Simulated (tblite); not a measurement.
Run report: C₅H₁₃BSSi, geometry relaxation (part 1 of 2)

System: C₅H₁₃BSSi.
Method: GFN2-xTB geometry optimisation, gas phase (tblite 0.8.0).

It belongs to a series of runs on one base structure; here: H on Si replaced by SCH3.

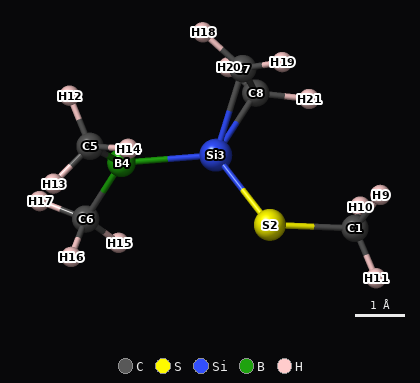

*The structure as given in the input (ball-and-stick view, seen at a tilt; atoms are numbered from 1 in the order of the input).*

Input
```
{"job": {"kind": "relax", "xc": "GFN2-xTB", "basis": "xTB"}, "charge": 0, "multiplicity": 1}
C     -3.161200    -1.370500     0.170100
S     -1.400800    -1.568800    -0.111100
Si    -0.272300     0.217900     0.113800
B      1.649500     0.020500     0.270300
C      2.368800    -0.479200    -1.052500
C      2.290600    -0.506500     1.630600
C     -0.724100     1.523700    -1.175100
C     -1.071600     1.871100     0.249300
H     -3.616500    -1.177600    -0.833200
H     -3.289200    -0.436200     0.771900
H     -3.638200    -2.246500     0.652100
H      2.837300     0.392800    -1.574200
H      3.086900    -1.260400    -0.786600
H      1.617700    -0.946000    -1.742700
H      1.562400    -0.498800     2.470500
H      2.581700    -1.569100     1.448900
H      3.231300     0.031100     1.866800
H      0.131400     2.105300    -1.568500
H     -1.494400     1.253700    -1.902700
H     -0.521800     2.748000     0.667300
H     -2.176400     1.912400     0.434800
```

The first line tells a small driver script what to run in tblite; the rest is the geometry in Å.

Launch command:
```bash
OMP_NUM_THREADS=1 python <driver script> task.json out
```

What the program printed
```
step      E/eV     max force
  0    -637.86213    2.574
  1    -638.15644    1.419
  2    -638.30829    0.895
  3    -638.37966    0.604
  4    -638.44226    0.577
  5    -638.48251    0.451
  6    -638.51902    0.351
  7    -638.54541    0.387
  8    -638.57006    0.543
  9    -638.59739    0.561
 10    -638.62728    0.417
 11    -638.65098    0.291
 12    -638.66489    0.210
 13    -638.67293    0.202
 14    -638.68079    0.213
 15    -638.68911    0.198
 16    -638.69565    0.176
 17    -638.70028    0.191
 18    -638.70440    0.150
 19    -638.70893    0.164
 20    -638.71303    0.131
 21    -638.71594    0.130
 22    -638.71824    0.110
 23    -638.72074    0.122
 24    -638.72371    0.145
 25    -638.72694    0.132
 26    -638.73015    0.112
 27    -638.73350    0.132
 28    -638.73761    0.162
 29    -638.74285    0.157
 30    -638.74894    0.213
 31    -638.75547    0.230
 32    -638.76222    0.190
 33    -638.76875    0.206
 34    -638.77462    0.178
 35    -638.77939    0.185
 36    -638.78271    0.141
 37    -638.78489    0.099
 38    -638.78639    0.084
 39    -638.78747    0.081
 40    -638.78832    0.069
 41    -638.78910    0.066
 42    -638.79001    0.082
 43    -638.79125    0.090
 44    -638.79296    0.115
 45    -638.79494    0.104
 46    -638.79671    0.084
 47    -638.79804    0.075
 48    -638.79927    0.084
 49    -638.80081    0.091
 50    -638.80274    0.142
 51    -638.80482    0.114
 52    -638.80692    0.082
 53    -638.80799    0.074
 54    -638.80932    0.094
 55    -638.81056    0.087
 56    -638.81164    0.076
 57    -638.81245    0.065
 58    -638.81317    0.072
 59    -638.81390    0.080
 60    -638.81463    0.057
 61    -638.81521    0.044
 62    -638.81562    0.046
 63    -638.81592    0.050
 64    -638.81623    0.046
 65    -638.81666    0.053
 66    -638.81714    0.053
 67    -638.81751    0.055
 68    -638.81787    0.049
 69    -638.81825    0.050
 70    -638.81873    0.062
 71    -638.81926    0.068
 72    -638.81976    0.053
 73    -638.82021    0.043
 74    -638.82071    0.051
 75    -638.82139    0.077
 76    -638.82225    0.091
 77    -638.82304    0.067
 78    -638.82357    0.045
 79    -638.82394    0.054
 80    -638.82438    0.057
 81    -638.82489    0.079
 82    -638.82557    0.058
 83    -638.82628    0.050
 84    -638.82670    0.052
 85    -638.82715    0.066
 86    -638.82774    0.058
 87    -638.82829    0.061
 88    -638.82874    0.047
 89    -638.82912    0.050
 90    -638.82957    0.060
 91    -638.83017    0.087
 92    -638.83095    0.096
 93    -638.83180    0.076
 94    -638.83234    0.042
 95    -638.83280    0.037
 96    -638.83321    0.046
 97    -638.83365    0.060
 98    -638.83419    0.062
 99    -638.83485    0.075
100    -638.83568    0.073
101    -638.83625    0.129
102    -638.83796    0.087
103    -638.84078    0.091
104    -638.84344    0.113
105    -638.84474    0.085
106    -638.84582    0.084
107    -638.84695    0.080
108    -638.84833    0.115
109    -638.85022    0.089
110    -638.84989    0.179
111    -638.85424    0.177
112    -638.85631    0.102
113    -638.85876    0.137
114    -638.86086    0.104
115    -638.86355    0.099
116    -638.86479    0.109
117    -638.86569    0.123
118    -638.86665    0.068
119    -638.86719    0.056
120    -638.86791    0.064
121    -638.86888    0.077
122    -638.87035    0.096
123    -638.87216    0.104
124    -638.87482    0.104
125    -638.87870    0.165
126    -638.88455    0.223
127    -638.89221    0.248
128    -638.90108    0.286
129    -638.90673    0.310
130    -638.90248    0.570
131    -638.91620    0.123
132    -638.91859    0.215
133    -638.92203    0.143
134    -638.92636    0.265
135    -638.92917    0.245
136    -638.93289    0.178
137    -638.93606    0.121
138    -638.93954    0.126
139    -638.94282    0.117
140    -638.94431    0.166
141    -638.94584    0.101
142    -638.94727    0.113
143    -638.94917    0.108
144    -638.95051    0.118
145    -638.95206    0.085
146    -638.95329    0.061
147    -638.95428    0.063
148    -638.95495    0.073
149    -638.95565    0.061
150    -638.95623    0.041
151    -638.95660    0.038
152    -638.95700    0.037
153    -638.95731    0.035
154    -638.95754    0.035
155    -638.95781    0.046
156    -638.95813    0.051
157    -638.95851    0.047
158    -638.95894    0.044
159    -638.95943    0.057
160    -638.96008    0.061
161    -638.96098    0.060
162    -638.96219    0.072
163    -638.96353    0.093
164    -638.96475    0.106
165    -638.96560    0.095
166    -638.96655    0.083
167    -638.96738    0.060
168    -638.96849    0.056
169    -638.96924    0.069
170    -638.97012    0.059
171    -638.97084    0.066
172    -638.97160    0.059
173    -638.97234    0.065
174    -638.97284    0.054
175    -638.97313    0.041
176    -638.97334    0.035
177    -638.97358    0.032
178    -638.97387    0.048
179    -638.97426    0.050
180    -638.97465    0.046
181    -638.97500    0.038
182    -638.97523    0.032
183    -638.97540    0.026
184    -638.97555    0.025
185    -638.97572    0.027
186    -638.97587    0.027
187    -638.97602    0.028
188    -638.97616    0.030
189    -638.97629    0.028
190    -638.97642    0.023
191    -638.97655    0.024
192    -638.97668    0.026
193    -638.97684    0.040
194    -638.97706    0.047
195    -638.97732    0.039
196    -638.97760    0.035
197    -638.97784    0.033
198    -638.97811    0.044
199    -638.97838    0.045
200    -638.97869    0.034
201    -638.97887    0.029
202    -638.97898    0.026
203    -638.97905    0.022
204    -638.97915    0.028
205    -638.97923    0.034
206    -638.97933    0.031
207    -638.97943    0.031
208    -638.97954    0.031
209    -638.97970    0.034
210    -638.97987    0.035
211    -638.98003    0.027
212    -638.98019    0.021
213    -638.98030    0.027
214    -638.98038    0.022
215    -638.98046    0.023
216    -638.98055    0.018
217    -638.98065    0.022
218    -638.98071    0.023
219    -638.98076    0.017
220    -638.98078    0.011
221    -638.98080    0.009
```

Trajectory as extended XYZ (Å, eV, eV/Å), 11 of the 222 frames kept, from step=0 to step=221
```
21
Properties=species:S:1:pos:R:3:forces:R:3 step=0 energy=-637.86213
C    -3.1612   -1.3705    0.1701   -1.1200   1.3880  -0.2280
S    -1.4008   -1.5688   -0.1111    0.3970  -1.4670   0.0570
Si   -0.2723    0.2179    0.1138    0.9670   0.1980  -0.0300
B     1.6495    0.0205    0.2703   -0.2070  -1.7220   0.3330
C     2.3688   -0.4792   -1.0525   -0.4020   0.3880  -0.2750
C     2.2906   -0.5065    1.6306   -0.0190  -0.0530  -0.1230
C    -0.7241    1.5237   -1.1751    0.9390  -0.1570  -0.9920
C    -1.0716    1.8711    0.2493   -1.7820   1.7050   0.7370
H    -3.6165   -1.1776   -0.8332    0.1480  -0.3000   0.8260
H    -3.2892   -0.4362    0.7719   -0.1310  -0.9200  -0.2890
H    -3.6382   -2.2465    0.6521    0.6050   0.5970  -0.3010
H     2.8373    0.3928   -1.5742   -0.1660  -1.0210   0.1910
H     3.0869   -1.2604   -0.7866    0.2290   0.4650  -0.4950
H     1.6177   -0.9460   -1.7427    0.7780   0.5800   0.4150
H     1.5624   -0.4988    2.4705    0.8990   0.1500  -0.3440
H     2.5817   -1.5691    1.4489   -0.1600   0.7540   0.2960
H     3.2313    0.0311    1.8668   -0.6410  -0.3700   0.2140
H     0.1314    2.1053   -1.5685   -0.9150  -0.3030  -0.1020
H    -1.4944    1.2537   -1.9027    0.2040   0.6950   0.3340
H    -0.5218    2.7480    0.6673   -0.7250  -0.8590  -0.2640
H    -2.1764    1.9124    0.4348    1.1020   0.2520   0.0390
21
Properties=species:S:1:pos:R:3:forces:R:3 step=22 energy=-638.71824
C    -3.1381   -1.2667    0.1714   -0.0010   0.0270  -0.0040
S    -1.3722   -1.6781    0.0417    0.0610   0.0500   0.0230
Si   -0.2503    0.2083   -0.0131   -0.0770   0.0080  -0.0210
B     1.5924   -0.3524    0.2671   -0.0370   0.0370  -0.0130
C     2.4168   -0.5758   -1.0487    0.0460   0.0280  -0.0190
C     2.2821   -0.6059    1.6553   -0.0050   0.0270   0.0030
C    -0.7834    1.5629   -1.2372   -0.0160  -0.0530  -0.0430
C    -1.1580    1.8568    0.2261   -0.0030  -0.0370   0.0550
H    -3.5336   -1.0989   -0.8267   -0.0240   0.0530   0.0640
H    -3.2725   -0.3939    0.8019    0.0110  -0.0100  -0.0490
H    -3.6159   -2.1316    0.6247   -0.0170   0.0600  -0.0440
H     2.7487    0.4070   -1.3894    0.0240   0.0080  -0.0620
H     3.3067   -1.1901   -0.9421    0.0320  -0.0320  -0.0240
H     1.8050   -0.9728   -1.8577    0.1030  -0.0380  -0.0010
H     1.6546   -0.4229    2.5235    0.0180  -0.0320   0.0240
H     2.6677   -1.6241    1.7255   -0.0630   0.0180  -0.0040
H     3.1634    0.0313    1.7445   -0.0010   0.0150   0.0210
H    -0.0437    2.2260   -1.6681    0.0100  -0.0250   0.0510
H    -1.6173    1.4505   -1.9146   -0.0720  -0.0570  -0.0020
H    -0.6417    2.6918    0.6804   -0.0340  -0.0350   0.0240
H    -2.2195    1.8957    0.4350    0.0450  -0.0120   0.0190
21
Properties=species:S:1:pos:R:3:forces:R:3 step=44 energy=-638.79296
C    -3.1356   -1.1009    0.1633    0.0490  -0.0450  -0.0020
S    -1.4212   -1.7124    0.1294   -0.0370   0.0660  -0.0260
Si   -0.2270    0.1082   -0.1056   -0.0030  -0.0090   0.0420
B     1.6470   -0.3439    0.1730    0.0270  -0.0370  -0.0330
C     2.5947   -0.5582   -1.0672    0.0060  -0.0380   0.0160
C     2.2418   -0.5743    1.6104   -0.0260   0.0040  -0.0060
C    -0.9374    1.4671   -1.2208   -0.0330   0.0240   0.0470
C    -1.1652    1.7090    0.2882   -0.0220   0.0320  -0.1080
H    -3.4371   -0.8121   -0.8383    0.0150   0.0350   0.0070
H    -3.2083   -0.2647    0.8493   -0.0180  -0.0170  -0.0080
H    -3.7517   -1.9234    0.5126    0.0090  -0.0020  -0.0100
H     2.8525    0.4047   -1.5133   -0.0300  -0.0210   0.0260
H     3.5314   -1.0591   -0.8227   -0.0200   0.0530  -0.0370
H     2.1092   -1.1240   -1.8633    0.0230   0.0290   0.0350
H     1.5612   -0.3579    2.4291    0.0070   0.0050   0.0380
H     2.5602   -1.6126    1.7177   -0.0190   0.0030  -0.0110
H     3.1465    0.0155    1.7613    0.0030   0.0040  -0.0040
H    -0.2653    2.1709   -1.6956   -0.0460  -0.0550  -0.0200
H    -1.8354    1.3269   -1.8092    0.0480   0.0120   0.0210
H    -0.6641    2.5687    0.7135    0.0200  -0.0510  -0.0320
H    -2.2049    1.6895    0.5877    0.0490   0.0070   0.0610
21
Properties=species:S:1:pos:R:3:forces:R:3 step=66 energy=-638.81714
C    -3.1433   -1.0650    0.1360   -0.0110   0.0030   0.0030
S    -1.4521   -1.7307    0.1128   -0.0360   0.0140   0.0370
Si   -0.2233    0.0604   -0.1184    0.0170   0.0190  -0.0410
B     1.6541   -0.3662    0.1711   -0.0040   0.0130   0.0210
C     2.6276   -0.5175   -1.0543   -0.0060   0.0080  -0.0010
C     2.2229   -0.5807    1.6223    0.0050  -0.0070   0.0080
C    -1.0153    1.3906   -1.2165    0.0170  -0.0260  -0.0210
C    -1.0861    1.7004    0.2894   -0.0020  -0.0170   0.0180
H    -3.3807   -0.6293   -0.8300    0.0210  -0.0200   0.0300
H    -3.2288   -0.3225    0.9225   -0.0080  -0.0190  -0.0070
H    -3.8049   -1.9014    0.3411    0.0220   0.0220  -0.0190
H     2.7572    0.4495   -1.5431   -0.0070   0.0080  -0.0010
H     3.6196   -0.8868   -0.8015   -0.0010   0.0070  -0.0050
H     2.2113   -1.1693   -1.8224    0.0080  -0.0010   0.0140
H     1.5480   -0.3151    2.4325   -0.0070   0.0020  -0.0150
H     2.4809   -1.6331    1.7554   -0.0100  -0.0070  -0.0160
H     3.1567   -0.0384    1.7741    0.0020  -0.0070  -0.0150
H    -0.4076    2.0675   -1.7999    0.0250  -0.0020  -0.0110
H    -1.9676    1.2213   -1.7002   -0.0030   0.0010  -0.0050
H    -0.4995    2.5488    0.6127    0.0020  -0.0050   0.0200
H    -2.0781    1.7342    0.7161   -0.0250   0.0150   0.0070
21
Properties=species:S:1:pos:R:3:forces:R:3 step=88 energy=-638.82874
C    -3.1666   -1.0680    0.1703    0.0070   0.0150  -0.0110
S    -1.4787   -1.7174    0.3354    0.0190   0.0100   0.0050
Si   -0.2345    0.0275   -0.0918   -0.0220  -0.0150   0.0120
B     1.6520   -0.3554    0.1730    0.0020   0.0250   0.0150
C     2.6236   -0.4229   -1.0613    0.0000   0.0070   0.0150
C     2.2133   -0.6212    1.6169    0.0140  -0.0250   0.0000
C    -1.0034    1.3341   -1.2347    0.0150  -0.0080   0.0030
C    -1.0388    1.7090    0.2588   -0.0230   0.0320  -0.0250
H    -3.2537   -0.5444   -0.7743   -0.0390   0.0230  -0.0110
H    -3.3847   -0.4059    1.0018    0.0060   0.0110  -0.0050
H    -3.8387   -1.9197    0.1866    0.0180  -0.0100   0.0120
H     2.6184    0.5190   -1.6112    0.0020  -0.0010   0.0130
H     3.6566   -0.6547   -0.8108    0.0120   0.0130  -0.0150
H     2.2810   -1.1695   -1.7786    0.0030   0.0000   0.0080
H     1.5651   -0.3081    2.4324   -0.0010  -0.0030  -0.0240
H     2.3520   -1.6987    1.7257   -0.0060  -0.0280   0.0120
H     3.1981   -0.1850    1.7811    0.0070  -0.0020  -0.0220
H    -0.3570    1.9519   -1.8436   -0.0130  -0.0190  -0.0090
H    -1.9651    1.2045   -1.7133    0.0190  -0.0160   0.0240
H    -0.4258    2.5548    0.5366    0.0040   0.0060   0.0130
H    -2.0220    1.7871    0.7005   -0.0250  -0.0140  -0.0110
```

Time and hardware: the GFN2-xTB geometry optimisation behind this (21 atoms in its input) took 3.9 s (wall time) on one thread of Arm Neoverse N1, with a peak memory of 0.18 GiB. The host was shared, so the time is rough.
